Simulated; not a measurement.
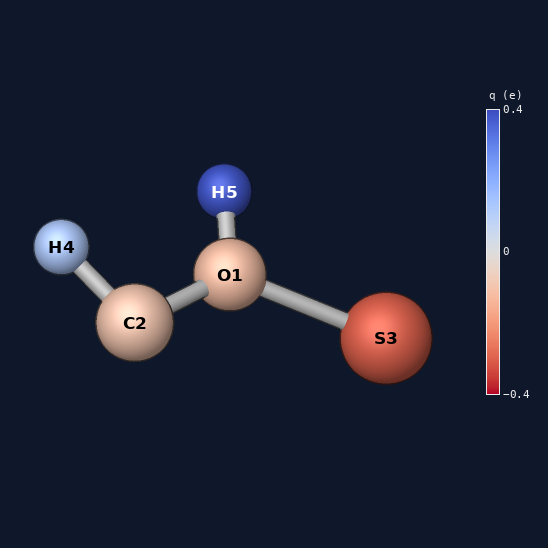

Atoms are coloured by their Mulliken charges. The geometry was computed by an optimisation with PBE0-D4/def2-TZVP. No frequency run is at hand to confirm it as a minimum. Level of theory: RKS PBE0-D4/def2-TZVP.

**Which atom carries the highest charge (most positive or least negative)?**

H5 (0.38 e).

**And the lowest?**

S3 (−0.30 e).

List the Mulliken charges.

```
atom  value (e)
  O1      −0.11
  C2      −0.09
  S3      −0.30
  H4       0.12
  H5       0.38
```

Mulliken values depend strongly on the basis set and can even reverse the polarity of a bond.

Timing: the PBE0-D4/def2-TZVP run behind this (5 atoms in its input) took 8 s (wall time) on 2 threads of AMD EPYC 7B13. The host was shared, so the time is rough. The program was a development build.
